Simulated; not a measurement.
# Structure: Ga₂Se₂ bilayer

Ga₂Se₂ bilayer; a = 3.771 Å in the plane. This is the relaxed structure, by PBE with D3(BJ) dispersion.

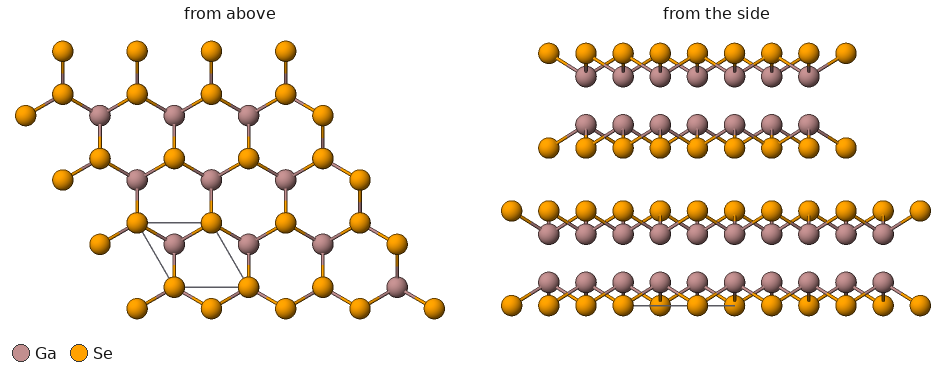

Four layers lie on one another. The gap between them, from the highest nuclei of one to the lowest of the next, measures 2.45 or 3.19 Å, and no bonds cross it. Atoms on its two sides lie straight above one another. Each Ga has three Se neighbours, 2.48 Å away.

Measured cost: 1.8 min on 4 threads of Arm Neoverse V1, shared host (cell relaxation, PBE-D3(BJ), GaSe, 8 atoms, k-mesh 12×12×1, cutoff 420 eV).
